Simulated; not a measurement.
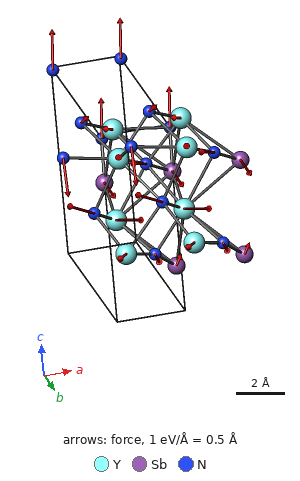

Starting geometry of a crystal of Y2SbN3 (built on the Ca2CuO3-71 type type) with the computed forces as red arrows. A ball-and-stick model of the cell of the calculation, reduced to other axes, repeated 2 × 1 × 1 with one cell outlined, seen from a free direction. Lengths and directions refer to the drawn axes.

Case: shaken.

Level of theory: DFT, PBEsol, plane waves, PAW.

The input:
```yaml
crystal:
  lattice:
    - [-3.2418500341, 3.9918854847, 12.7242528922]
    - [1.7712531725, -2.0567160563, 6.4214306183]
    - [1.582576485, 2.0249796877, -6.3815890375]
  atoms:
    - { symbol: "Y", position: [0.4226101106, 0.3258959706, 0.4672077172] }
    - { symbol: "Y", position: [0.0940031196, 0.6298504412, 0.5271874318] }
    - { symbol: Sb, position: [0.2527539438, -0.0031134521, 0.4958380563] }
    - { symbol: "N", position: [0.0126792442, -0.0194531012, 0.0104001025] }
    - { symbol: "N", position: [0.1798760848, 0.8506561529, 0.5536848828] }
    - { symbol: "N", position: [0.3159559556, 0.1766989565, 0.4931975412] }
    - { symbol: "Y", position: [0.9233533127, 0.3591398324, 0.5284090241] }
    - { symbol: "Y", position: [0.5956695761, 0.6717902521, 0.5283029408] }
    - { symbol: Sb, position: [0.7573394475, 0.0618241458, 0.5680386816] }
    - { symbol: "N", position: [0.4849137432, -0.0479279653, -0.0653347872] }
    - { symbol: "N", position: [0.6635262048, 0.7929363616, 0.4828079222] }
    - { symbol: "N", position: [0.8187777376, 0.1420207479, 0.4247149673] }
kpoints:
  mp_grid: { grid: [6, 6, 6] }
hamiltonian:
  xc: pbesol
scf:
  occupations: { method: fermi_dirac, width: 0.05 }
relax:
  f_tol: 0.01
  cell: {}
  max_steps: 120
output:
  write_density: true
  write_potential: true
  elf: true
  volumetric_format: npy
```

Q: What follows when this structure is relaxed?

A: It isn't relaxed: the largest force vector, on Y atoms, is 4.35 eV/Å. The final displacements have little in common with the starting forces (cosine between the two patterns 0.21). The largest move relative to the cell is that of N4, 1.03 Å along +a. Largest moves by element: N 1.03 Å, Y 0.43 Å, Sb 0.23 Å. The volume changes by +1.5 %, with a 3.354 → 3.499 Å (+4.3 %), b 6.880 → 7.651 Å (+11.2 %), c 8.042 → 6.897 Å (−14.2 %), α 107.3° → 103.0°, β 91.1° → 90.0°, γ 102.5° → 103.2°. Some distances before and after: Y1–N10 2.475 → 3.894 Å, Y2–N4 2.557 → 3.895 Å, N4–Y7 2.687 → 3.894 Å, Y8–N10 2.915 → 3.895 Å. Near contacts open: Y1–N10 (2.47 → 3.89 Å), Y2–N4 (2.56 → 3.90 Å). Among the angles between lasting bonds that change: Sb3–N4–Sb9 170.8° → 106.6°, Sb3–N10–Sb9 165.5° → 106.6°, Y2–N4–Y7 101.1° → 159.3°. The space group (tolerance 0.01 Å) goes from P1 (No. 1) to Imm2 (No. 44). The energy falls by 289 meV per atom in 14 accepted moves (17 points after the start). The largest force component goes from 4.3 to 0.0065 eV/Å. The pressure goes from 5.17 to 0.02 GPa. The line search rejected the trial step at point 8 of the run, counted from 0. The SCF was repeated twice at an unchanged geometry on a basis and grid sized afresh for the cell, which shifted the energy by 8.5 meV per atom at most. Cost: 9.9 min on 1 × NVIDIA H100 80GB HBM3 with 2 threads of AMD EPYC 7R13 Processor (Zen 3), on a shared host, peak memory 1.2 GiB.
